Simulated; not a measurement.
## Run report: CH6B2, molecular dynamics (part 1 of 5)

- system: CH6B2, SMILES BCB
- method: RKS PBE0-D4/def2-SVP

It belongs to a series of runs on one base structure; here: dynamics from the start. Figures and captions count atoms from 1; the log counts them from 0 in places.

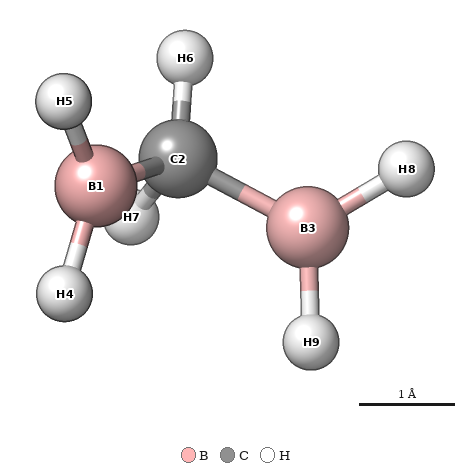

The starting structure (ball-and-stick view, seen at a tilt; atoms are numbered from 1 in the order of the input).

### The input
```yaml
crystal:
  periodic: [false, false, false]
  atoms:
    - { symbol: B, position_ang: [-0.460173, 0.612312, -1.030897] }
    - { symbol: C, position_ang: [0.638544, -0.019606, -0.130075] }
    - { symbol: B, position_ang: [-0.041658, -0.529569, 1.172568] }
    - { symbol: H, position_ang: [-1.366192, -0.071782, -1.450594] }
    - { symbol: H, position_ang: [-0.442972, 1.78886, -1.312442] }
    - { symbol: H, position_ang: [1.527407, 0.603588, 0.025831] }
    - { symbol: H, position_ang: [0.875537, -0.9673, -0.661042] }
    - { symbol: H, position_ang: [0.248977, -0.072789, 2.254481] }
    - { symbol: H, position_ang: [-0.89097, -1.390015, 1.115071] }
basis:
  gaussian: { orbitals: def2-SVP }
hamiltonian:
  xc: pbe0
  dispersion: d4
md:
  timestep: 0.5
  n_steps: 150
  ensemble: nvt_nose_hoover
  temperature: 500.0
  initial_velocities: maxwell_boltzmann
  seed: 690485
  nose_hoover: { tau: 50.0, chain_length: 5 }
scf:
  lower_state_search: "off"
```

Machine: 1 thread of Arm Neoverse V2, 24 GiB of memory available, shared host.

Run as:
```bash
dft run input.yaml --threads 1 --pin off --max-ram 2048MiB --backend cpu --events-out ev --progress --plain --runs-dir out
```

### What the program printed
```
Engine: dft, aarch64-unknown-linux-gnu
Functional definition: PBE0
  parameter a = 0.25
  parameter kappa = 0.804
  parameter beta = 0.06672455060314922
  exchange = (1 - a)*pbe_x(kappa = kappa, mu = beta*pi^2/3) + a*exact_x
  correlation = pbe_c(beta = beta)
these checks for a lower state are left out or cut short: stability, starts, cluster_reference, orbital_swaps, neighbouring_geometries, increment
822 factors; integrals over basis functions are off by at most 3.5e-4 eV
mean field evaluation 1: about -2477.0672 eV, gradient 3.8e1 eV
mean field evaluation 2: about -2476.2529 eV, gradient 4.1e1 eV
mean field evaluation 4: about -2480.8360 eV, gradient 6.7e-1 eV
mean field evaluation 8: about -2480.8363 eV, gradient 3.2e-3 eV
mean field -2480.83632694 eV, -91.1690534439 hartree, gradient 1.5e-6 eV, S^2 0.000000; 0 other end points of the search recorded, 0 dependent functions left out
the calculation of the forces begins
reference -2480.83635310 eV, -91.1690544050 hartree; 11, 11 occupied and 61, 61 virtual orbitals, 822 factors
md step     0: t =     0.00 fs  T =   500.0 K  F+E_penalty+E_count = -2480.93022318 eV  E_kin = 0.452410 eV  conserved = -2480.47781319 eV  (13 SCF iters)
these checks for a lower state are left out or cut short: stability, starts, cluster_reference, orbital_swaps, neighbouring_geometries, increment
822 factors; integrals over basis functions are off by at most 3.6e-4 eV
mean field evaluation 16: about -2480.8272 eV, gradient 7.9e-1 eV
mean field -2480.82931328 eV, -91.1687956965 hartree, gradient 1.4e-6 eV, S^2 0.000000; 0 other end points of the search recorded, 0 dependent functions left out
the calculation of the forces begins
reference -2480.82933943 eV, -91.1687966575 hartree; 11, 11 occupied and 61, 61 virtual orbitals, 822 factors
md step     1: t =     0.50 fs  T =   492.4 K  F+E_penalty+E_count = -2480.92326551 eV  E_kin = 0.445496 eV  conserved = -2480.47776980 eV  (18 SCF iters, 3 dispersion substeps)
[... from here on the SCF iterations and repeated set-up lines of each step are left out, up to the last step ...]
md step     2: t =     1.00 fs  T =   470.6 K  F+E_penalty+E_count = -2480.90343010 eV  E_kin = 0.425851 eV  conserved = -2480.47758147 eV  (18 SCF iters, 3 dispersion substeps)
md step     3: t =     1.50 fs  T =   438.2 K  F+E_penalty+E_count = -2480.87382036 eV  E_kin = 0.396531 eV  conserved = -2480.47729771 eV  (18 SCF iters, 3 dispersion substeps)
md step     4: t =     2.00 fs  T =   400.2 K  F+E_penalty+E_count = -2480.83903253 eV  E_kin = 0.362071 eV  conserved = -2480.47698602 eV  (18 SCF iters, 3 dispersion substeps)
md step     5: t =     2.50 fs  T =   361.9 K  F+E_penalty+E_count = -2480.80408678 eV  E_kin = 0.327422 eV  conserved = -2480.47671634 eV  (18 SCF iters, 3 dispersion substeps)
md step     6: t =     3.00 fs  T =   328.1 K  F+E_penalty+E_count = -2480.77332723 eV  E_kin = 0.296878 eV  conserved = -2480.47654338 eV  (18 SCF iters, 3 dispersion substeps)
md step     7: t =     3.50 fs  T =   302.0 K  F+E_penalty+E_count = -2480.74955522 eV  E_kin = 0.273213 eV  conserved = -2480.47649485 eV  (18 SCF iters, 3 dispersion substeps)
md step     8: t =     4.00 fs  T =   284.3 K  F+E_penalty+E_count = -2480.73359147 eV  E_kin = 0.257253 eV  conserved = -2480.47656573 eV  (18 SCF iters, 3 dispersion substeps)
md step     9: t =     4.50 fs  T =   274.0 K  F+E_penalty+E_count = -2480.72434923 eV  E_kin = 0.247947 eV  conserved = -2480.47672312 eV  (18 SCF iters, 3 dispersion substeps)
md step    10: t =     5.00 fs  T =   268.4 K  F+E_penalty+E_count = -2480.71935128 eV  E_kin = 0.242869 eV  conserved = -2480.47691682 eV  (18 SCF iters, 3 dispersion substeps)
md step    11: t =     5.50 fs  T =   264.1 K  F+E_penalty+E_count = -2480.71552226 eV  E_kin = 0.238997 eV  conserved = -2480.47709295 eV  (18 SCF iters, 3 dispersion substeps)
md step    12: t =     6.00 fs  T =   258.1 K  F+E_penalty+E_count = -2480.71004860 eV  E_kin = 0.233564 eV  conserved = -2480.47720501 eV  (18 SCF iters, 3 dispersion substeps)
md step    13: t =     6.50 fs  T =   248.4 K  F+E_penalty+E_count = -2480.70112264 eV  E_kin = 0.224791 eV  conserved = -2480.47722300 eV  (18 SCF iters, 3 dispersion substeps)
md step    14: t =     7.00 fs  T =   234.7 K  F+E_penalty+E_count = -2480.68842491 eV  E_kin = 0.212363 eV  conserved = -2480.47713899 eV  (18 SCF iters, 3 dispersion substeps)
md step    15: t =     7.50 fs  T =   218.3 K  F+E_penalty+E_count = -2480.67324739 eV  E_kin = 0.197550 eV  conserved = -2480.47697027 eV  (18 SCF iters, 3 dispersion substeps)
md step    16: t =     8.00 fs  T =   202.2 K  F+E_penalty+E_count = -2480.65821714 eV  E_kin = 0.182937 eV  conserved = -2480.47675617 eV  (18 SCF iters, 3 dispersion substeps)
md step    17: t =     8.50 fs  T =   189.9 K  F+E_penalty+E_count = -2480.64667161 eV  E_kin = 0.171810 eV  conserved = -2480.47654919 eV  (18 SCF iters, 3 dispersion substeps)
md step    18: t =     9.00 fs  T =   184.9 K  F+E_penalty+E_count = -2480.64183163 eV  E_kin = 0.167341 eV  conserved = -2480.47640141 eV  (18 SCF iters, 3 dispersion substeps)
md step    19: t =     9.50 fs  T =   189.9 K  F+E_penalty+E_count = -2480.64598181 eV  E_kin = 0.171785 eV  conserved = -2480.47635173 eV  (18 SCF iters, 3 dispersion substeps)
md step    20: t =    10.00 fs  T =   205.4 K  F+E_penalty+E_count = -2480.65985917 eV  E_kin = 0.185878 eV  conserved = -2480.47641726 eV  (18 SCF iters, 3 dispersion substeps)
md step    21: t =    10.50 fs  T =   230.5 K  F+E_penalty+E_count = -2480.68238816 eV  E_kin = 0.208569 eV  conserved = -2480.47658978 eV  (18 SCF iters, 3 dispersion substeps)
md step    22: t =    11.00 fs  T =   262.1 K  F+E_penalty+E_count = -2480.71081687 eV  E_kin = 0.237152 eV  conserved = -2480.47683726 eV  (18 SCF iters, 3 dispersion substeps)
md step    23: t =    11.50 fs  T =   295.9 K  F+E_penalty+E_count = -2480.74122877 eV  E_kin = 0.267772 eV  conserved = -2480.47710981 eV  (18 SCF iters, 3 dispersion substeps)
md step    24: t =    12.00 fs  T =   327.3 K  F+E_penalty+E_count = -2480.76932980 eV  E_kin = 0.296193 eV  conserved = -2480.47735069 eV  (18 SCF iters, 3 dispersion substeps)
md step    25: t =    12.50 fs  T =   352.2 K  F+E_penalty+E_count = -2480.79133963 eV  E_kin = 0.318678 eV  conserved = -2480.47750955 eV  (18 SCF iters, 3 dispersion substeps)
md step    26: t =    13.00 fs  T =   367.8 K  F+E_penalty+E_count = -2480.80477762 eV  E_kin = 0.332763 eV  conserved = -2480.47755523 eV  (18 SCF iters, 3 dispersion substeps)
md step    27: t =    13.50 fs  T =   373.3 K  F+E_penalty+E_count = -2480.80894478 eV  E_kin = 0.337733 eV  conserved = -2480.47748430 eV  (18 SCF iters, 3 dispersion substeps)
md step    28: t =    14.00 fs  T =   369.9 K  F+E_penalty+E_count = -2480.80497181 eV  E_kin = 0.334676 eV  conserved = -2480.47732228 eV  (18 SCF iters, 3 dispersion substeps)
md step    29: t =    14.50 fs  T =   360.4 K  F+E_penalty+E_count = -2480.79541508 eV  E_kin = 0.326085 eV  conserved = -2480.47711699 eV  (18 SCF iters, 3 dispersion substeps)
md step    30: t =    15.00 fs  T =   348.3 K  F+E_penalty+E_count = -2480.78350852 eV  E_kin = 0.315128 eV  conserved = -2480.47692457 eV  (18 SCF iters, 3 dispersion substeps)
md step    31: t =    15.50 fs  T =   336.9 K  F+E_penalty+E_count = -2480.77228746 eV  E_kin = 0.304792 eV  conserved = -2480.47679244 eV  (18 SCF iters, 3 dispersion substeps)
md step    32: t =    16.00 fs  T =   328.4 K  F+E_penalty+E_count = -2480.76384720 eV  E_kin = 0.297152 eV  conserved = -2480.47674482 eV  (18 SCF iters, 3 dispersion substeps)
md step    33: t =    16.50 fs  T =   323.8 K  F+E_penalty+E_count = -2480.75895555 eV  E_kin = 0.292988 eV  conserved = -2480.47677773 eV  (18 SCF iters, 3 dispersion substeps)
md step    34: t =    17.00 fs  T =   322.5 K  F+E_penalty+E_count = -2480.75710294 eV  E_kin = 0.291826 eV  conserved = -2480.47686404 eV  (18 SCF iters, 3 dispersion substeps)
md step    35: t =    17.50 fs  T =   323.1 K  F+E_penalty+E_count = -2480.75690923 eV  E_kin = 0.292328 eV  conserved = -2480.47696762 eV  (18 SCF iters, 3 dispersion substeps)
md step    36: t =    18.00 fs  T =   323.6 K  F+E_penalty+E_count = -2480.75668315 eV  E_kin = 0.292836 eV  conserved = -2480.47705695 eV  (18 SCF iters, 3 dispersion substeps)
md step    37: t =    18.50 fs  T =   322.6 K  F+E_penalty+E_count = -2480.75492003 eV  E_kin = 0.291862 eV  conserved = -2480.47711414 eV  (18 SCF iters, 3 dispersion substeps)
md step    38: t =    19.00 fs  T =   318.7 K  F+E_penalty+E_count = -2480.75060463 eV  E_kin = 0.288390 eV  conserved = -2480.47713415 eV  (18 SCF iters, 3 dispersion substeps)
md step    39: t =    19.50 fs  T =   311.7 K  F+E_penalty+E_count = -2480.74331682 eV  E_kin = 0.281990 eV  conserved = -2480.47711884 eV  (18 SCF iters, 3 dispersion substeps)
md step    40: t =    20.00 fs  T =   301.5 K  F+E_penalty+E_count = -2480.73322547 eV  E_kin = 0.272819 eV  conserved = -2480.47707017 eV  (18 SCF iters, 3 dispersion substeps)
md step    41: t =    20.50 fs  T =   289.1 K  F+E_penalty+E_count = -2480.72106441 eV  E_kin = 0.261604 eV  conserved = -2480.47698847 eV  (18 SCF iters, 3 dispersion substeps)
md step    42: t =    21.00 fs  T =   275.9 K  F+E_penalty+E_count = -2480.70811374 eV  E_kin = 0.249616 eV  conserved = -2480.47687757 eV  (18 SCF iters, 3 dispersion substeps)
md step    43: t =    21.50 fs  T =   263.7 K  F+E_penalty+E_count = -2480.69612257 eV  E_kin = 0.238590 eV  conserved = -2480.47675049 eV  (18 SCF iters, 3 dispersion substeps)
md step    44: t =    22.00 fs  T =   254.7 K  F+E_penalty+E_count = -2480.68708685 eV  E_kin = 0.230503 eV  conserved = -2480.47663212 eV  (18 SCF iters, 3 dispersion substeps)
md step    45: t =    22.50 fs  T =   251.1 K  F+E_penalty+E_count = -2480.68285204 eV  E_kin = 0.227181 eV  conserved = -2480.47655495 eV  (18 SCF iters, 3 dispersion substeps)
md step    46: t =    23.00 fs  T =   254.0 K  F+E_penalty+E_count = -2480.68461170 eV  E_kin = 0.229807 eV  conserved = -2480.47654817 eV  (18 SCF iters, 3 dispersion substeps)
md step    47: t =    23.50 fs  T =   263.6 K  F+E_penalty+E_count = -2480.69246025 eV  E_kin = 0.238486 eV  conserved = -2480.47662645 eV  (18 SCF iters, 3 dispersion substeps)
md step    48: t =    24.00 fs  T =   278.5 K  F+E_penalty+E_count = -2480.70517392 eV  E_kin = 0.252022 eV  conserved = -2480.47678152 eV  (18 SCF iters, 3 dispersion substeps)
md step    49: t =    24.50 fs  T =   296.3 K  F+E_penalty+E_count = -2480.72034524 eV  E_kin = 0.268058 eV  conserved = -2480.47698079 eV  (18 SCF iters, 3 dispersion substeps)
md step    50: t =    25.00 fs  T =   313.4 K  F+E_penalty+E_count = -2480.73488602 eV  E_kin = 0.283560 eV  conserved = -2480.47717559 eV  (18 SCF iters, 3 dispersion substeps)
md step    51: t =    25.50 fs  T =   326.6 K  F+E_penalty+E_count = -2480.74577537 eV  E_kin = 0.295548 eV  conserved = -2480.47731610 eV  (18 SCF iters, 3 dispersion substeps)
md step    52: t =    26.00 fs  T =   333.6 K  F+E_penalty+E_count = -2480.75082364 eV  E_kin = 0.301849 eV  conserved = -2480.47736824 eV  (18 SCF iters, 3 dispersion substeps)
md step    53: t =    26.50 fs  T =   333.3 K  F+E_penalty+E_count = -2480.74919637 eV  E_kin = 0.301608 eV  conserved = -2480.47732532 eV  (18 SCF iters, 3 dispersion substeps)
md step    54: t =    27.00 fs  T =   326.5 K  F+E_penalty+E_count = -2480.74152082 eV  E_kin = 0.295402 eV  conserved = -2480.47720962 eV  (18 SCF iters, 3 dispersion substeps)
md step    55: t =    27.50 fs  T =   314.9 K  F+E_penalty+E_count = -2480.72955097 eV  E_kin = 0.284921 eV  conserved = -2480.47706278 eV  (18 SCF iters, 3 dispersion substeps)
md step    56: t =    28.00 fs  T =   301.0 K  F+E_penalty+E_count = -2480.71553426 eV  E_kin = 0.272352 eV  conserved = -2480.47692919 eV  (18 SCF iters, 3 dispersion substeps)
md step    57: t =    28.50 fs  T =   287.0 K  F+E_penalty+E_count = -2480.70152979 eV  E_kin = 0.259718 eV  conserved = -2480.47683995 eV  (18 SCF iters, 3 dispersion substeps)
md step    58: t =    29.00 fs  T =   274.5 K  F+E_penalty+E_count = -2480.68892296 eV  E_kin = 0.248397 eV  conserved = -2480.47680444 eV  (18 SCF iters, 3 dispersion substeps)
md step    59: t =    29.50 fs  T =   264.1 K  F+E_penalty+E_count = -2480.67826460 eV  E_kin = 0.238956 eV  conserved = -2480.47681316 eV  (18 SCF iters, 3 dispersion substeps)
md step    60: t =    30.00 fs  T =   255.6 K  F+E_penalty+E_count = -2480.66939676 eV  E_kin = 0.231262 eV  conserved = -2480.47684864 eV  (19 SCF iters, 3 dispersion substeps)
md step    61: t =    30.50 fs  T =   248.4 K  F+E_penalty+E_count = -2480.66171108 eV  E_kin = 0.224729 eV  conserved = -2480.47689631 eV  (19 SCF iters, 3 dispersion substeps)
md step    62: t =    31.00 fs  T =   241.5 K  F+E_penalty+E_count = -2480.65438236 eV  E_kin = 0.218543 eV  conserved = -2480.47694742 eV  (19 SCF iters, 3 dispersion substeps)
md step    63: t =    31.50 fs  T =   234.1 K  F+E_penalty+E_count = -2480.64651982 eV  E_kin = 0.211818 eV  conserved = -2480.47699630 eV  (18 SCF iters, 3 dispersion substeps)
md step    64: t =    32.00 fs  T =   225.1 K  F+E_penalty+E_count = -2480.63727839 eV  E_kin = 0.203710 eV  conserved = -2480.47703417 eV  (18 SCF iters, 3 dispersion substeps)
md step    65: t =    32.50 fs  T =   213.9 K  F+E_penalty+E_count = -2480.62601087 eV  E_kin = 0.193576 eV  conserved = -2480.47704723 eV  (19 SCF iters, 3 dispersion substeps)
md step    66: t =    33.00 fs  T =   200.2 K  F+E_penalty+E_count = -2480.61248579 eV  E_kin = 0.181185 eV  conserved = -2480.47702064 eV  (19 SCF iters, 3 dispersion substeps)
md step    67: t =    33.50 fs  T =   184.5 K  F+E_penalty+E_count = -2480.59710991 eV  E_kin = 0.166936 eV  conserved = -2480.47694683 eV  (19 SCF iters, 3 dispersion substeps)
md step    68: t =    34.00 fs  T =   168.0 K  F+E_penalty+E_count = -2480.58104349 eV  E_kin = 0.151974 eV  conserved = -2480.47683018 eV  (19 SCF iters, 3 dispersion substeps)
md step    69: t =    34.50 fs  T =   152.7 K  F+E_penalty+E_count = -2480.56612642 eV  E_kin = 0.138121 eV  conserved = -2480.47668800 eV  (19 SCF iters, 3 dispersion substeps)
md step    70: t =    35.00 fs  T =   141.0 K  F+E_penalty+E_count = -2480.55460037 eV  E_kin = 0.127601 eV  conserved = -2480.47654772 eV  (19 SCF iters, 3 dispersion substeps)
md step    71: t =    35.50 fs  T =   135.5 K  F+E_penalty+E_count = -2480.54867438 eV  E_kin = 0.122618 eV  conserved = -2480.47644134 eV  (19 SCF iters, 3 dispersion substeps)
md step    72: t =    36.00 fs  T =   138.0 K  F+E_penalty+E_count = -2480.55001772 eV  E_kin = 0.124851 eV  conserved = -2480.47639920 eV  (19 SCF iters, 3 dispersion substeps)
md step    73: t =    36.50 fs  T =   149.2 K  F+E_penalty+E_count = -2480.55928134 eV  E_kin = 0.134984 eV  conserved = -2480.47644205 eV  (19 SCF iters, 3 dispersion substeps)
md step    74: t =    37.00 fs  T =   168.4 K  F+E_penalty+E_count = -2480.57577528 eV  E_kin = 0.152380 eV  conserved = -2480.47657177 eV  (18 SCF iters, 3 dispersion substeps)
md step    75: t =    37.50 fs  T =   193.5 K  F+E_penalty+E_count = -2480.59744292 eV  E_kin = 0.175056 eV  conserved = -2480.47676536 eV  (18 SCF iters, 3 dispersion substeps)
md step    76: t =    38.00 fs  T =   221.1 K  F+E_penalty+E_count = -2480.62121885 eV  E_kin = 0.200022 eV  conserved = -2480.47697776 eV  (18 SCF iters, 3 dispersion substeps)
md step    77: t =    38.50 fs  T =   247.5 K  F+E_penalty+E_count = -2480.64372244 eV  E_kin = 0.223961 eV  conserved = -2480.47715565 eV  (18 SCF iters, 3 dispersion substeps)
md step    78: t =    39.00 fs  T =   269.7 K  F+E_penalty+E_count = -2480.66207979 eV  E_kin = 0.244026 eV  conserved = -2480.47725613 eV  (18 SCF iters, 3 dispersion substeps)
md step    79: t =    39.50 fs  T =   285.7 K  F+E_penalty+E_count = -2480.67458948 eV  E_kin = 0.258500 eV  conserved = -2480.47726212 eV  (18 SCF iters, 3 dispersion substeps)
md step    80: t =    40.00 fs  T =   295.2 K  F+E_penalty+E_count = -2480.68100416 eV  E_kin = 0.267078 eV  conserved = -2480.47718531 eV  (18 SCF iters, 3 dispersion substeps)
md step    81: t =    40.50 fs  T =   299.2 K  F+E_penalty+E_count = -2480.68237023 eV  E_kin = 0.270733 eV  conserved = -2480.47705810 eV  (18 SCF iters, 3 dispersion substeps)
md step    82: t =    41.00 fs  T =   299.8 K  F+E_penalty+E_count = -2480.68054248 eV  E_kin = 0.271247 eV  conserved = -2480.47691970 eV  (18 SCF iters, 3 dispersion substeps)
md step    83: t =    41.50 fs  T =   299.1 K  F+E_penalty+E_count = -2480.67758154 eV  E_kin = 0.270630 eV  conserved = -2480.47680368 eV  (18 SCF iters, 3 dispersion substeps)
md step    84: t =    42.00 fs  T =   299.1 K  F+E_penalty+E_count = -2480.67521892 eV  E_kin = 0.270588 eV  conserved = -2480.47673300 eV  (18 SCF iters, 3 dispersion substeps)
md step    85: t =    42.50 fs  T =   300.8 K  F+E_penalty+E_count = -2480.67448016 eV  E_kin = 0.272142 eV  conserved = -2480.47671931 eV  (18 SCF iters, 3 dispersion substeps)
md step    86: t =    43.00 fs  T =   304.4 K  F+E_penalty+E_count = -2480.67548815 eV  E_kin = 0.275429 eV  conserved = -2480.47676313 eV  (18 SCF iters, 3 dispersion substeps)
md step    87: t =    43.50 fs  T =   309.1 K  F+E_penalty+E_count = -2480.67745253 eV  E_kin = 0.279682 eV  conserved = -2480.47685225 eV  (18 SCF iters, 3 dispersion substeps)
md step    88: t =    44.00 fs  T =   313.2 K  F+E_penalty+E_count = -2480.67886452 eV  E_kin = 0.283418 eV  conserved = -2480.47696197 eV  (18 SCF iters, 3 dispersion substeps)
md step    89: t =    44.50 fs  T =   314.8 K  F+E_penalty+E_count = -2480.67789076 eV  E_kin = 0.284823 eV  conserved = -2480.47705937 eV  (18 SCF iters, 3 dispersion substeps)
md step    90: t =    45.00 fs  T =   312.0 K  F+E_penalty+E_count = -2480.67289375 eV  E_kin = 0.282264 eV  conserved = -2480.47711203 eV  (18 SCF iters, 3 dispersion substeps)
md step    91: t =    45.50 fs  T =   303.7 K  F+E_penalty+E_count = -2480.66293999 eV  E_kin = 0.274789 eV  conserved = -2480.47709907 eV  (18 SCF iters, 3 dispersion substeps)
md step    92: t =    46.00 fs  T =   290.1 K  F+E_penalty+E_count = -2480.64813554 eV  E_kin = 0.262463 eV  conserved = -2480.47701736 eV  (18 SCF iters, 3 dispersion substeps)
```

Cost: the PBE0-D4/def2-SVP dynamics run behind this (9 atoms in its input) took 3.1 min on one thread of Arm Neoverse V2. The machine was shared, and the program was a development build.
